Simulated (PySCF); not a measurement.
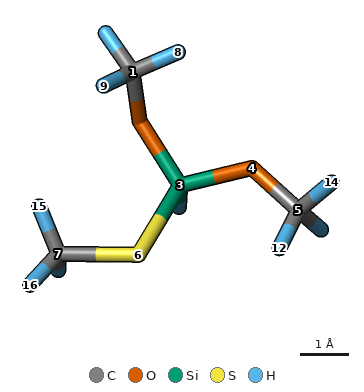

Starting structure of C3H10O2SSi. The picture is a stick view, seen face on.

The start comes from GFN2-xTB. Its atoms were then displaced at random by about 0.01 Å.

All numbers below come from PBE0-D3(BJ)/def2-SVP geometry optimisation, gas phase (PySCF).

```xyz
17

C    -0.4237    2.3570    0.4432
O    -0.4362    1.3027   -0.4636
Si    0.2533   -0.1405   -0.3764
O     1.8196    0.0403    0.1623
C     2.7007   -0.9579    0.5309
S    -0.7440   -1.4860    0.9615
C    -2.4375   -1.2662    0.3740
H     0.5867    2.6492    0.7339
H    -1.0271    2.1393    1.3498
H    -0.9073    3.2279   -0.0593
H     0.1193   -0.5917   -1.7296
H     2.2314   -1.7055    1.1745
H     3.0893   -1.4241   -0.3554
H     3.4888   -0.4635    1.1054
H    -2.7194   -0.2253    0.4305
H    -3.0879   -1.8384    1.0292
H    -2.5225   -1.6057   -0.6513
```

Where does the relaxation end?

H17 moves most after the best rigid fit: 0.51 Å. By element the largest moves are H 0.51 Å, S 0.51 Å, O 0.24 Å, C 0.15 Å, Si 0.14 Å. Near-neighbour distances that change, for instance: Si3–H11 1.433 → 1.486 Å, O2–Si3 1.602 → 1.645 Å, C5–H13 1.074 → 1.105 Å, O4–C5 1.382 → 1.402 Å. Among the angles between lasting bonds that change: C1–O2–Si3 130.1° → 124.7°, O2–Si3–H11 101.1° → 105.2°, H13–C5–H14 111.7° → 108.0°. Among other motions, groups turn about Si3–S6 by about 20°. Over 10 geometry steps the energy falls by 5.10 kcal/mol.

The structure at the end:

```xyz
17

C    -0.3867    2.4964    0.4771
O    -0.3446    1.5126   -0.5240
Si    0.2188   -0.0180   -0.3083
O     1.7927    0.0682    0.1812
C     2.6331   -1.0114    0.4872
S    -0.8374   -1.0658    1.2281
C    -2.3905   -1.3671    0.3198
H     0.6240    2.8678    0.7156
H    -0.8429    2.1099    1.4061
H    -0.9926    3.3400    0.1147
H     0.0276   -0.6930   -1.6187
H     2.1329   -1.7577    1.1293
H     2.9815   -1.5230   -0.4277
H     3.5163   -0.6311    1.0220
H    -2.8557   -0.4237    0.0028
H    -3.0704   -1.8825    1.0107
H    -2.2228   -2.0097   -0.5562
```

After the run, drawn alike:

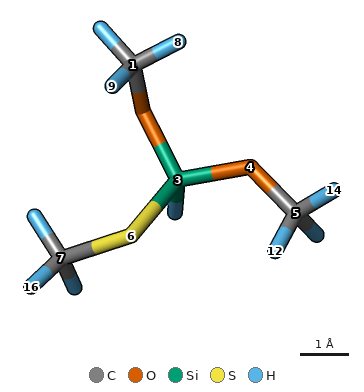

The PBE0-D3(BJ)/def2-SVP geometry optimisation behind this (17 atoms in its input) took 1.8 min on one thread of Intel Xeon Platinum 8488C, with a peak memory of 0.64 GiB. The host was shared with other jobs.
